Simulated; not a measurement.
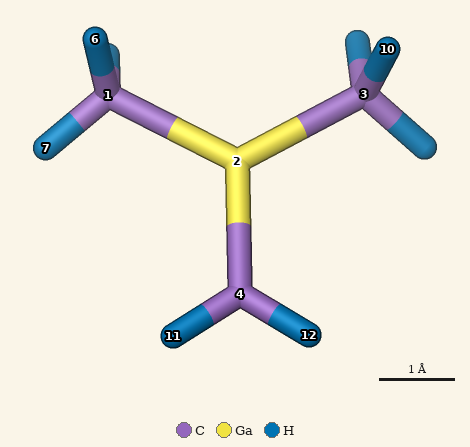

Figure 1. The structure as given in the input (stick view, seen at a tilt; atoms are numbered from 1 in the order of the input). Sticks mark near contacts.

## Single-point calculation of C$_{3}$H$_{8}$Ga

System: C$_{3}$H$_{8}$Ga, multiplicity 2.
Method: SVWN5/def2-SVP, UKS.

The geometry was optimised with wB97X-V/def2-SVP.

Input:
```yaml
basis:
  gaussian:
    orbitals: def2-SVP
crystal:
  periodic: [false, false, false]
  atoms:
    - {symbol: C, position_ang: [-0.317102, 1.740954, -1.063330]}
    - {symbol: Ga, position_ang: [-0.032317, 0.082510, -0.035626]}
    - {symbol: C, position_ang: [1.282722, -0.009855, 1.431296]}
    - {symbol: C, position_ang: [-1.109589, -1.488241, -0.439843]}
    - {symbol: H, position_ang: [0.639049, 2.233564, -1.309258]}
    - {symbol: H, position_ang: [-0.898371, 2.460141, -0.457694]}
    - {symbol: H, position_ang: [-0.874439, 1.570247, -1.998869]}
    - {symbol: H, position_ang: [2.146480, 0.652783, 1.256619]}
    - {symbol: H, position_ang: [1.653371, -1.035148, 1.595767]}
    - {symbol: H, position_ang: [0.808866, 0.319340, 2.374374]}
    - {symbol: H, position_ang: [-1.872772, -1.517775, -1.231347]}
    - {symbol: H, position_ang: [-1.017957, -2.445039, 0.094382]}
total_charge: 0
magnetization:
  spin_polarized: true
  initial_magnetization: 1
hamiltonian:
  xc: {name: SVWN5}
```

Run on 8 threads of AMD EPYC (Zen 5), 32 GiB of memory available, shared host.

Run as:
```bash
dft run input.yaml --threads 8 --pin off --max-ram 17400MiB --events-out events.jsonl --progress --plain --runs-dir runs
```

The program's output:
```
Functional definition: SVWN5
  name "SVWN5"
  exchange = slater_x
  correlation = vwn5_c
1293 factors; their error is unknown
mean field evaluation 1: about -55475.6641 eV, gradient 6.6e1 eV
mean field evaluation 2: about -55447.6837 eV, gradient 9.4e1 eV
mean field evaluation 4: about -55495.1910 eV, gradient 6.4e0 eV
mean field evaluation 8: about -55495.2904 eV, gradient 1.5e-1 eV
mean field evaluation 16: about -55495.2905 eV, gradient 2.5e-5 eV
mean field -55495.29048801 eV, -2039.4143093755 hartree, gradient 2.5e-5 eV, S^2 0.752313; 0 other end points of the search recorded, 0 dependent functions left out
reference -55495.29052415 eV, -2039.4143107037 hartree; 29, 28 occupied and 85, 86 virtual orbitals, 1293 factors
Total energy: -55495.29052415 eV, -2039.4143107037 hartree
```

Results in brief:

- outcome: converged
- total energy: −2039.414311 hartree
- basis functions: 114
- ⟨S²⟩: 0.752
- SCF solution under orbital rotations: stable
- peak memory: 0.2 GiB

Timing: the run behind this (12 atoms in its input) took 0.26 s (wall time) on 8 threads of AMD EPYC 9R45 (Zen 5). The machine was shared, and the program was a development build.
